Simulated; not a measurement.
# A bimetallic surface: Pd on Al(111), half in the top layer, both faces, part 4 of 5

How do strain and neighbours shift the levels in Pd on Al(111), half in the top layer, both faces? Spin–orbit coupling is left out of the bands throughout.

DFT, PBE, plane-wave PAW, default files, scalar-relativistic.

So far, work function, upper face (eV): step 2 (the clean face) 4.09; step 3 (relaxing the atoms) 4.21; step 4 (layer-resolved bands, DOS and potential) 4.26.

## 5. Core levels by total-energy differences

XPS shifts tell sites apart. Each chosen atom gets a core hole in a self-consistent pass of its own.

input.yaml

```yaml
crystal:
  lattice:
    - [5.713422792, 0.0, 0.0]
    - [2.856711396, 4.9479692804, 0.0]
    - [0.0, 0.0, 23.3299803501]
  atoms:
    - { symbol: Pd_h, position: [-0.0091084693, 0.0182169385, 0.6812864063] }
    - { symbol: Pd_h, position: [0.4908915307, 0.0182169385, 0.6812864063] }
    - { symbol: Al_h, position: [-0.0048496016, 0.5096992032, 0.6952413451] }
    - { symbol: Al_h, position: [0.4951503984, 0.5096992032, 0.6952413451] }
    - { symbol: Al_h, position: [0.8297274596, 0.3405450809, 0.5951720253] }
    - { symbol: Al, position: [0.3297274596, 0.3405450809, 0.5951720253] }
    - { symbol: Al, position: [0.8323007094, 0.8353985811, 0.5974900276] }
    - { symbol: Al, position: [0.3323007094, 0.8353985811, 0.5974900276] }
    - { symbol: Al_h, position: [0.1666666667, 0.1666666667, 0.5] }
    - { symbol: Al, position: [0.6666666667, 0.1666666667, 0.5] }
    - { symbol: Al, position: [0.1666666667, 0.6666666667, 0.5] }
    - { symbol: Al, position: [0.6666666667, 0.6666666667, 0.5] }
    - { symbol: Al, position: [0.0036058738, -0.0072117476, 0.4048279747] }
    - { symbol: Al, position: [0.5036058738, -0.0072117476, 0.4048279747] }
    - { symbol: Al, position: [0.0010326239, 0.4979347522, 0.4025099724] }
    - { symbol: Al, position: [0.5010326239, 0.4979347522, 0.4025099724] }
    - { symbol: Pd, position: [0.8424418026, 0.3151163948, 0.3187135937] }
    - { symbol: Pd, position: [0.3424418026, 0.3151163948, 0.3187135937] }
    - { symbol: Al, position: [0.8381829349, 0.8236341302, 0.3047586549] }
    - { symbol: Al, position: [0.3381829349, 0.8236341302, 0.3047586549] }
kpoints:
  mp_grid: { grid: [12, 12, 1] }
scf:
  occupations: { method: fermi_dirac, width: 0.05 }
  n_extra_bands: 16
hamiltonian:
  xc: pbe
  pseudopotentials: { kind: paw }
output:
  forces: true
  write_potential: true
  volumetric_format: []
  core_levels:
    shells: { Al_h: "2p", Pd_h: "3d" }
    counted_from: fermi_level
    add_spin: always
```

The run is started by

```
dft run input.yaml --threads 4 --pin off --max-ram 14336MiB --backend cpu --events-out ev --progress --plain --runs-dir out
```

Numbers of over 12 decimals in the logs are rounded to 6 here.

The program printed:

```text
[...]
Crystal: 20 atoms, lattice volume = 659.535 Å³
Basis set: ecut = 420 eV, 12941 PW (Γ), exchange–correlation on 80×80×320 points (8 copies of the dense FFT grid, shifted against one another)
Bands: 76, of which v1, the nominal top of the filled ones, is band 60 counted from 1 (59 counted from 0)
Symmetry: 1 space group operations
[...]
k-points: 74 of 144 (time reversal used)
[...]
SCF iter   1: F=—  HF=-36494.090262 eV  |F-HF|=—  |Δ(HF+E_count)|=         —  Δρ=2.21e-3  dr2=1.66e-1  ethr=1.77e-3  ⟨swp⟩=10.1  Hψ=29464  notcnv=0  defer=80
[...]
SCF iter   7: F=-36494.089353 eV  HF=-36494.089353 eV  |F-HF|=1.54e-8  |Δ(HF+E_count)|=   1.04e-7  Δρ=1.93e-6  dr2=3.08e-8  ethr=8.33e-11  ⟨swp⟩=24.6  Hψ=50705  notcnv=0
SCF 1 converged in 7 iterations: F = -36494.089353 eV  dr2 = 3.08e-8
[...]
── core hole 1/6: 3d of Pd_h 0 ──
── 3d of Pd_h 0: 336.060 eV over the cell without the hole, in 11 iterations ──
── core hole 2/6: 3d of Pd_h 1 ──
── 3d of Pd_h 1: 336.060 eV over the cell without the hole, in 11 iterations ──
── core hole 3/6: 2p of Al_h 2 ──
── 2p of Al_h 2: 73.201 eV over the cell without the hole, in 14 iterations ──
── core hole 4/6: 2p of Al_h 3 ──
── 2p of Al_h 3: 73.201 eV over the cell without the hole, in 14 iterations ──
── core hole 5/6: 2p of Al_h 4 ──
── 2p of Al_h 4: 72.956 eV over the cell without the hole, in 12 iterations ──
── core hole 6/6: 2p of Al_h 8 ──
── 2p of Al_h 8: 72.934 eV over the cell without the hole, in 12 iterations ──
SCF converged after 7 iterations
Free energy (F): -36494.089353 eV
[...]
Internal energy: -36494.020365 eV  (E = F + TS)
E sigma→0 (E₀):  -36494.054859 eV
Entropy (-TS):   -0.068988 eV (-3.449 meV/atom)
Fermi energy:    2.886493 eV
[...]
--- Forces (eV/Å), atoms counted from 1 ---
  atom   1  Pd_h    -0.00000024     0.00189150    -0.02616576
  atom   2  Pd_h     0.00000016     0.00189138    -0.02616534
  atom   3  Al_h     0.00000004    -0.01124129     0.00904533
  atom   4  Al_h    -0.00000006    -0.01124100     0.00904524
  atom   5  Al_h    -0.00000004    -0.00141816     0.07590349
  atom   6  Al       0.00000004    -0.00141864     0.07590379
  atom   7  Al      -0.00000039    -0.01801508     0.08071561
  atom   8  Al       0.00000036    -0.01801507     0.08071590
  atom   9  Al_h     0.00000001    -0.00000159     0.00000711
  atom  10  Al      -0.00000001    -0.00000158     0.00000732
  atom  11  Al       0.00000001     0.00000183     0.00000178
  atom  12  Al      -0.00000001     0.00000185     0.00000192
  atom  13  Al       0.00000043     0.00140537    -0.07589157
  atom  14  Al      -0.00000043     0.00140542    -0.07589163
  atom  15  Al       0.00000003     0.01802598    -0.08070786
  atom  16  Al       0.00000001     0.01802704    -0.08070601
  atom  17  Pd      -0.00000145    -0.00189875     0.02616354
  atom  18  Pd       0.00000159    -0.00189866     0.02616259
  atom  19  Al      -0.00000005     0.01123179    -0.00905376
  atom  20  Al       0.00000006     0.01123397    -0.00905373
  max |Σ_I F_I| component: 3.80e-5 eV/Å
--- Band table (eV; the first three rows and the last of 74) ---
  k-point 0: bands = [... 56 lower, 1.3498, 1.4859, 1.6024, 1.6958, 2.7225, 2.9111, 2.9215, 3.0380, ... 12 higher]
  k-point 1: bands = [... 56 lower, 1.2402, 1.3908, 1.7910, 1.9447, 2.4202, 2.9060, 3.0299, 3.2646, ... 12 higher]
  k-point 2: bands = [... 56 lower, 1.2053, 1.6389, 1.8159, 2.0750, 2.7260, 3.0397, 3.1851, 3.3822, ... 12 higher]
  k-point 73: bands = [... 56 lower, 2.1803, 2.1803, 2.3184, 2.3184, 3.2717, 3.2717, 3.5302, 3.5302, ... 12 higher]
--- Core levels from the Fermi level (as output.core_levels.counted_from types it; a hole's nearest image at 5.7 Å) ---
  the holes have spin, as output.core_levels.add_spin types it
  atom         alike  shell      binding/eV   shift/eV difference/eV images/eV   SCF
  Pd_h 0           1     3d         336.060     +0.000       336.060         –    11
  Pd_h 1           1     3d         336.060     +0.000       336.060         –    11
  Al_h 2           1     2p          73.201     +0.000        73.201         –    14
  Al_h 3           1     2p          73.201     -0.000        73.201         –    14
  Al_h 4           1     2p          72.956     -0.246        72.956         –    12
  Al_h 8           1     2p          72.934     -0.268        72.934         –    12
  the dataset of Pd_h with a 3d hole: scattering error 0.005 eV; free atom: scalar-relativistic, large and small components
  the two lines of Pd_h's 3d: 3d3/2 +3.207 eV and 3d5/2 -2.138 eV off its levels, 2 : 3 in strength
  the dataset of Al_h with a 2p hole: scattering error 0.001 eV (0.004 eV in the local channel); free atom: scalar-relativistic, large and small components
  the two lines of Al_h's 2p: 2p1/2 +0.276 eV and 2p3/2 -0.138 eV off its levels, 1 : 2 in strength
```

Run time: 41 min. Hardware: 4 threads of Arm Neoverse V1, shared host; peak memory 5 GiB; 2.7 h of CPU time.

Numbers from this step:

```yaml
fermi_energy: 2.886 eV
symmetry_operations: 1
```

Each level is the free energy with the hole less that without it. The electron goes to the Fermi level, so the difference is a binding energy from E_F. The hole's nearest image is 5.7 Å away.

| atom | region | shell | level (eV) | shift (eV) | j lines (eV) | doubts |
| --- | --- | --- | --- | --- | --- | --- |
| Pd1 | layer 1 | 3d | 336.06 | -0.00 | 339.27 / 333.92 | - |
| Pd2 | layer 1 | 3d | 336.06 | +0.00 | 339.27 / 333.92 | - |
| Al3 | layer 1 | 2p | 73.20 | +0.27 | 73.48 / 73.06 | - |
| Al4 | layer 1 | 2p | 73.20 | +0.27 | 73.48 / 73.06 | - |
| Al5 | layer 2 | 2p | 72.96 | +0.02 | 73.23 / 72.82 | - |
| Al9 | layer 3 | 2p | 72.93 | +0.00 | 73.21 / 72.80 | - |

Levels of p, d and f shells are means over their two j lines, weighted by degeneracy; the splitting comes from the atom's own solve. Shifts count from the last listed atom of each element.

The Pd 3d lines of the listed atoms alone (other atoms of the cell aren't counted), as Gaussians 0.8 eV wide, no depth weighting. Intensity against Pd 3d level; read off at these points:

| Pd 3d level (eV) | intensity (%) |
| --- | --- |
| 332.50 | 0.0159 |
| 333.00 | 2.53 |
| 333.50 | 46.2 |
| 333.92 | 99.9 |
| 334.00 | 97.4 |
| 334.50 | 23.6 |
| 335.00 | 0.658 |
| 335.50 | 0.00210 |
| 336.00 | 0 |
| 336.50 | 0 |
| 337.00 | 0 |
| 337.50 | 0 |
| 338.00 | 0.0646 |
| 338.50 | 5.23 |
| 339.00 | 49.0 |
| 339.27 | 66.6 |
| 339.50 | 52.6 |
| 340.00 | 6.50 |
| 340.50 | 0.0930 |

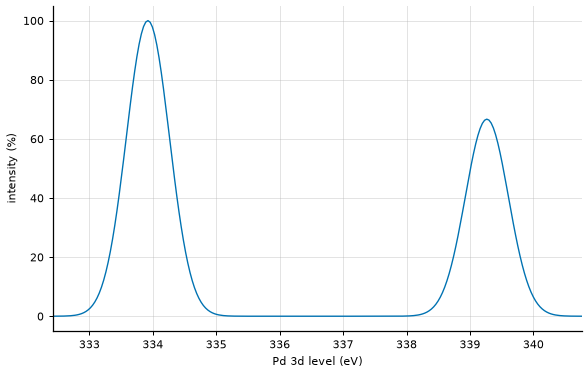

Intensity, plotted against Pd 3d level.

The Al 2p lines of the listed atoms alone (other atoms of the cell aren't counted), as Gaussians 0.8 eV wide, no depth weighting. The intensity by Al 2p level; read off at these points:

| Al 2p level (eV) | intensity (%) |
| --- | --- |
| 71.40 | 0.00814 |
| 71.60 | 0.0796 |
| 71.80 | 0.556 |
| 72.00 | 2.80 |
| 72.20 | 10.2 |
| 72.40 | 27.4 |
| 72.60 | 54.8 |
| 72.80 | 83.6 |
| 73.00 | 99.3 |
| 73.05 | 100.0 |
| 73.20 | 93.9 |
| 73.40 | 71.8 |
| 73.60 | 44.7 |
| 73.80 | 22.4 |
| 74.00 | 8.78 |
| 74.20 | 2.63 |
| 74.40 | 0.584 |
| 74.60 | 0.0948 |
| 74.80 | 0.0111 |

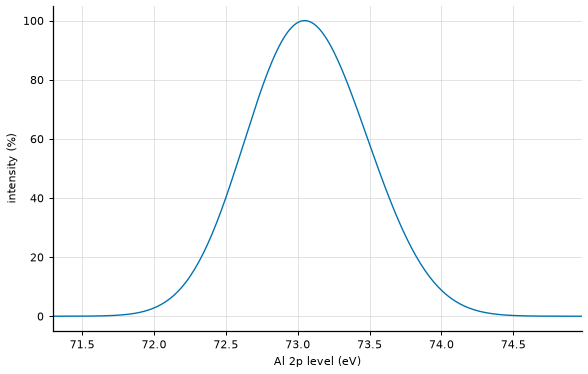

Intensity, plotted against Al 2p level.

## 6. A slab without images along the normal

Cutting the Coulomb interaction along the normal removes the images by another route.

input.yaml

```yaml
crystal:
  lattice:
    - [5.713422792, 0.0, 0.0]
    - [2.856711396, 4.9479692804, 0.0]
    - [0.0, 0.0, 23.3299803501]
  atoms:
    - { symbol: Pd, position: [-0.0091084693, 0.0182169385, 0.6812864063] }
    - { symbol: Pd, position: [0.4908915307, 0.0182169385, 0.6812864063] }
    - { symbol: Al, position: [-0.0048496016, 0.5096992032, 0.6952413451] }
    - { symbol: Al, position: [0.4951503984, 0.5096992032, 0.6952413451] }
    - { symbol: Al, position: [0.8297274596, 0.3405450809, 0.5951720253] }
    - { symbol: Al, position: [0.3297274596, 0.3405450809, 0.5951720253] }
    - { symbol: Al, position: [0.8323007094, 0.8353985811, 0.5974900276] }
    - { symbol: Al, position: [0.3323007094, 0.8353985811, 0.5974900276] }
    - { symbol: Al, position: [0.1666666667, 0.1666666667, 0.5] }
    - { symbol: Al, position: [0.6666666667, 0.1666666667, 0.5] }
    - { symbol: Al, position: [0.1666666667, 0.6666666667, 0.5] }
    - { symbol: Al, position: [0.6666666667, 0.6666666667, 0.5] }
    - { symbol: Al, position: [0.0036058738, -0.0072117476, 0.4048279747] }
    - { symbol: Al, position: [0.5036058738, -0.0072117476, 0.4048279747] }
    - { symbol: Al, position: [0.0010326239, 0.4979347522, 0.4025099724] }
    - { symbol: Al, position: [0.5010326239, 0.4979347522, 0.4025099724] }
    - { symbol: Pd, position: [0.8424418026, 0.3151163948, 0.3187135937] }
    - { symbol: Pd, position: [0.3424418026, 0.3151163948, 0.3187135937] }
    - { symbol: Al, position: [0.8381829349, 0.8236341302, 0.3047586549] }
    - { symbol: Al, position: [0.3381829349, 0.8236341302, 0.3047586549] }
  periodic: [true, true, false]
kpoints:
  mp_grid: { grid: [12, 12, 1] }
scf:
  occupations: { method: fermi_dirac, width: 0.05 }
  n_extra_bands: 19
hamiltonian:
  xc: pbe
  pseudopotentials: { kind: paw }
output:
  forces: true
  write_potential: true
  volumetric_format: []
  dos:
    projected:
      site_lists:
        layer_1: [3, 2, 1, 0]
        layer_2: [4, 5, 6, 7]
        layer_3: [8, 9, 10, 11]
        other_layers: [12, 13, 14, 15, 16, 17, 18, 19]
    de: 0.05
    e_range: [-30, 12]
    method: { smearing: { sigma: 0.15, scheme: gaussian } }
```

The program printed:

```text
Warning: crystal.periodic: the lattice vector that does not repeat stood 0.000° off the slab's normal, 23.330 Å along it as the deck builds it. The run solves the slab on a vector along the normal, 42.020 Å long, with every atom where it was (on the deck's vector they left 14.22 Å outside them, and the widest stretch free of ions among them is 2.22 Å). A fractional position that the run reports is one of the run's ce [...]
crystal.periodic: the lattice vector that does not repeat stood 0.000° off the slab's normal, 23.330 Å along it as the deck builds it. The run solves the slab on a vector along the normal, 42.020 Å long, with every atom where it was (on the deck's vector they left 14.22 Å outside them, and the widest stretch free of ions among them is 2.22 Å). A fractional position that the run reports is one of the run's cell, which [...]
[...]
Crystal: 20 atoms, lattice volume = 1187.896 Å³
Basis set: ecut = 420 eV, 23349 PW (Γ), exchange–correlation on 80×80×576 points (8 copies of the dense FFT grid, shifted against one another)
Bands: 79, of which v1, the nominal top of the filled ones, is band 60 counted from 1 (59 counted from 0)
Symmetry: 8 space group operations
[...]
k-points: 43 of 144
[...]
SCF iter   1: F=—  HF=-36494.091571 eV  |F-HF|=—  |Δ(HF+E_count)|=         —  Δρ=1.67e-3  dr2=1.72e-1  ethr=1.77e-3  ⟨swp⟩=14.7  Hψ=25526  notcnv=0  defer=125
[...]
SCF iter   7: F=-36494.089358 eV  HF=-36494.089357 eV  |F-HF|=7.38e-8  |Δ(HF+E_count)|=   2.62e-7  Δρ=1.27e-6  dr2=2.80e-8  ethr=8.33e-11  ⟨swp⟩=35.0  Hψ=42072  notcnv=0
SCF 1 converged in 7 iterations: F = -36494.089358 eV  dr2 = 2.80e-8
[...]
WARN: The input density's exchange-correlation potential varies sharply where the density is thin. Do not read a vacuum level from v_tot or v_xc, or from such a field of the output density. On a cell that repeats whose density bears no net charge and no dipole along the vacuum's axis use v_es (v_loc + v_h of the components); under efield.dipole_correction with no amplitude use v_es + v_field, which holds any external [...]
SCF converged after 7 iterations
Free energy (F): -36494.089358 eV
[...]
Internal energy: -36494.020370 eV  (E = F + TS)
E sigma→0 (E₀):  -36494.054864 eV
Entropy (-TS):   -0.068988 eV (-3.449 meV/atom)
Fermi energy:    -4.261541 eV
[...]
--- Forces (eV/Å), atoms counted from 1 ---
  atom   1  Pd    -0.00000000     0.00189911    -0.02615870
  atom   2  Pd    -0.00000000     0.00189911    -0.02615870
  atom   3  Al    -0.00000000    -0.01123711     0.00903091
  atom   4  Al    -0.00000000    -0.01123711     0.00903091
  atom   5  Al     0.00000000    -0.00141482     0.07590054
  atom   6  Al     0.00000000    -0.00141482     0.07590054
  atom   7  Al     0.00000000    -0.01801749     0.08072334
  atom   8  Al     0.00000000    -0.01801749     0.08072334
  atom   9  Al     0.00000000     0.00000000     0.00000000
  atom  10  Al     0.00000000     0.00000000     0.00000000
  atom  11  Al    -0.00000000    -0.00000000    -0.00000000
  atom  12  Al    -0.00000000    -0.00000000    -0.00000000
  atom  13  Al    -0.00000000     0.00141482    -0.07590054
  atom  14  Al    -0.00000000     0.00141482    -0.07590054
  atom  15  Al    -0.00000000     0.01801749    -0.08072334
  atom  16  Al    -0.00000000     0.01801749    -0.08072334
  atom  17  Pd     0.00000000    -0.00189911     0.02615870
  atom  18  Pd     0.00000000    -0.00189911     0.02615870
  atom  19  Al     0.00000000     0.01123711    -0.00903091
  atom  20  Al     0.00000000     0.01123711    -0.00903091
  max |Σ_I F_I| component: 1.47e-17 eV/Å
--- Band table (eV; the first three rows and the last of 43) ---
  k-point 0: bands = [... 56 lower, -5.7983, -5.6621, -5.5456, -5.4523, -4.4255, -4.2369, -4.2265, -4.1100, ... 15 higher]
  k-point 1: bands = [... 56 lower, -5.9078, -5.7573, -5.3570, -5.2033, -4.7279, -4.2421, -4.1182, -3.8835, ... 15 higher]
  k-point 2: bands = [... 56 lower, -5.9428, -5.5092, -5.3321, -5.0730, -4.4221, -4.1083, -3.9630, -3.7658, ... 15 higher]
  k-point 42: bands = [... 56 lower, -5.1699, -4.6181, -4.2832, -4.2014, -3.8973, -3.8150, -3.7464, -3.2649, ... 15 higher]
  the weakly bound empty levels are not read free of the cell's end (no_gap_told)
```

Elapsed: 1.9 min, on 4 threads; peak memory 4.1 GiB.

Numbers from this step:

```
Fermi energy                                   : -4.262 eV
symmetry operations                            : 8
share of occupied states in no projected shell : 0.0138 of the occupied states in the window
```

The planar mean, electrostatic potential oscillates, so the rows of the table below give means over windows of 2.19 Å about each position, cut where the curve ends. Its maxima inside the range that stand out by 2 % of the span (Å: eV): 8.3: -1.91, 10.5: -1.09, 12.8: -1.12, 14.9: -1.92. Its minima: 7.4: -12.3, 9.5: -7.55, 11.7: -7.58, 13.9: -7.55, 15.9: -12.3.

From the Fermi level. The planar mean, electrostatic potential by z; means over each step:

| z (Å) | planar mean, electrostatic potential (eV) |
| --- | --- |
| 1.09 | 4.26 |
| 3.29 | 4.26 |
| 5.48 | 2.68 |
| 7.67 | -7.02 |
| 9.86 | -5.02 |
| 12.05 | -5.05 |
| 14.24 | -5.36 |
| 16.43 | -5.80 |
| 18.62 | 4.01 |
| 20.81 | 4.26 |
| 23.00 | 4.26 |
| 25.19 | 4.26 |
| 27.38 | 4.26 |
| 29.57 | 4.26 |
| 31.76 | 4.26 |
| 33.95 | 4.26 |
| 36.14 | 4.26 |
| 38.33 | 4.26 |
| 40.52 | 4.26 |

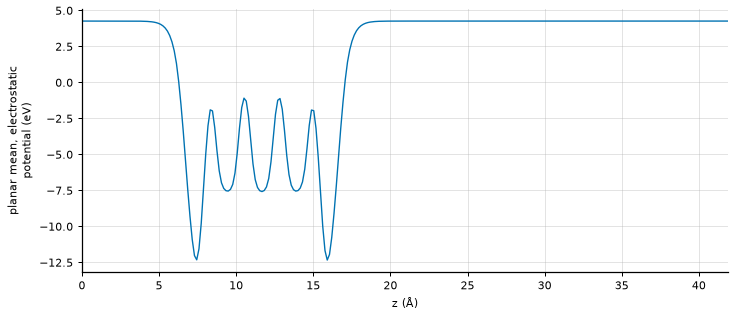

Planar mean, electrostatic potential, plotted against z.

The work function move by 0.00 eV at most against the base run, and the converged energy is the same to the last digits.

(Part 4 of 5 ends here.)

[Logs are printed without paths, hosts, clocks, repeated set-up lines and the standing remarks that a program may print on its own settings, such as how far it seeks lower states.]

[Hosts, paths, dates, database ids (printed as entryN), source tags and the programs' standing remarks are cut or masked in the printed files.]

[Maps of the electrostatic potential energy from the program leave out the sawtooth potential of an applied field or a dipole correction, so their vacuum need not be flat; work functions include it.]
